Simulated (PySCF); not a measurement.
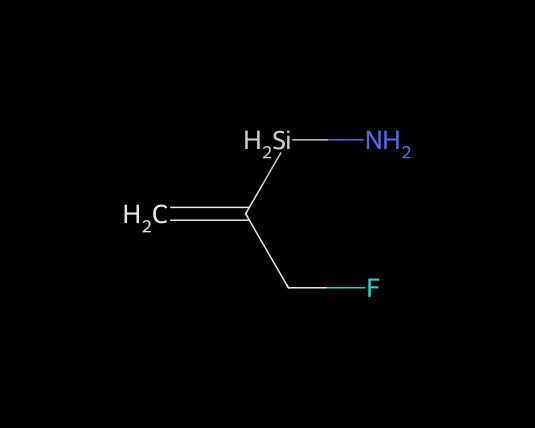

The computed structure is the end point of a PBE0-D3(BJ)/def2-SVP optimisation. No frequency run is at hand to confirm it as a minimum. Level of theory: PBE0/6-31+G*, gas phase (PySCF 2.14.0). Excitations: vertical, linear response.

Computed properties:

The species is C₃H₈FNSi (`C=C(CF)[SiH2]N`).
- dipole moment: 2.43 D
- HOMO energy (Kohn–Sham orbital): −7.38 eV
- LUMO energy (Kohn–Sham orbital): −0.56 eV
- HOMO–LUMO gap: 6.82 eV
- mean static polarisability: 68.5 bohr³
- lowest vertical singlet excitation: 5.67 eV
- its oscillator strength: 0.021
- brightest of the 10 lowest singlets: 6.79 eV
- its oscillator strength: 0.17

Time and hardware: the TDDFT PBE0/6-31+G* run behind this (14 atoms in its input) took 16 s (wall time) on one thread of Arm Neoverse V1, with a peak memory of 0.68 GiB. The host was shared with other jobs.
